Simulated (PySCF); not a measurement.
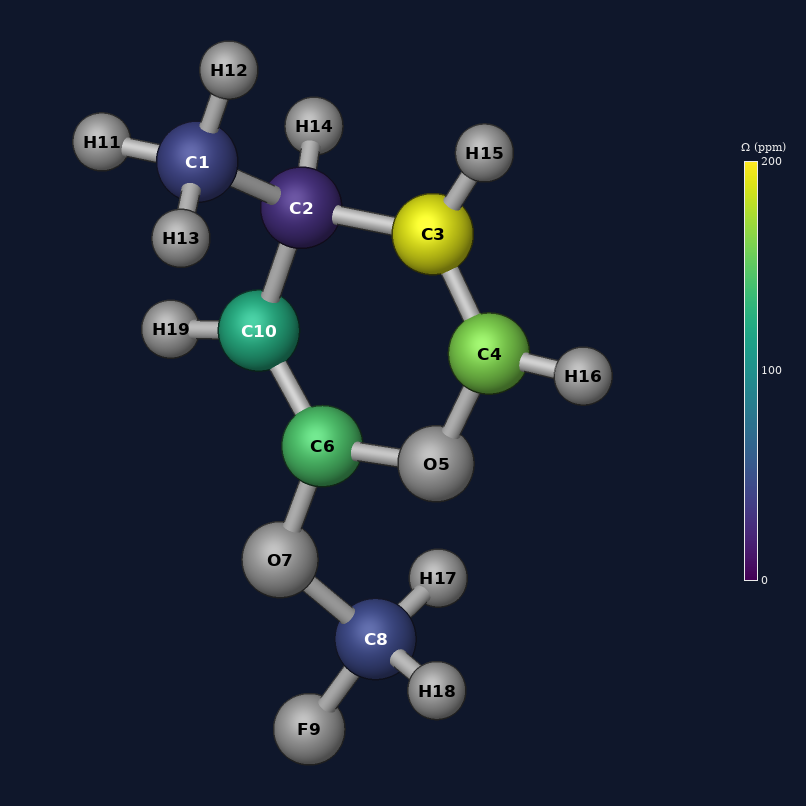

The C atoms are coloured by the span of their shielding tensor. The geometry was computed by an optimisation with PBE0-D3(BJ)/def2-SVP. No frequency run is at hand to confirm it as a minimum. Properties computed with GIAO PBE0/pcSseg-1 NMR shielding, non-relativistic, IEF-PCM acetonitrile (PySCF 2.14.0). Principal shieldings σ11 ≤ σ22 ≤ σ33, span Ω = σ33 − σ11, skew κ = 3(σiso − σ22)/Ω.

**Which C atom has the most anisotropic shielding?**

C3, with a span of 190 ppm.

Give the shielding tensors of the C atoms.

```tsv
atom	σ11	σ22	σ33	σiso	Ω	κ
C1	142.2	143.8	183.7	156.6	41.5	0.92
C2	141.4	153.1	169.3	154.6	27.9	0.16
C3	−35.6	90.6	154.5	69.8	190.1	−0.33
C4	−59.4	75.6	102.0	39.4	161.4	−0.67
C6	−67.1	70.9	77.0	26.9	144.1	−0.92
C8	61.7	71.8	106.7	80.0	45.0	0.55
C10	25.4	114.3	149.2	96.3	123.7	−0.44
```

Shieldings and span in ppm.

The PBE0/pcSseg-1 NMR shielding run behind this (19 atoms in its input) needed 2.3 min on one thread (processor not recorded).
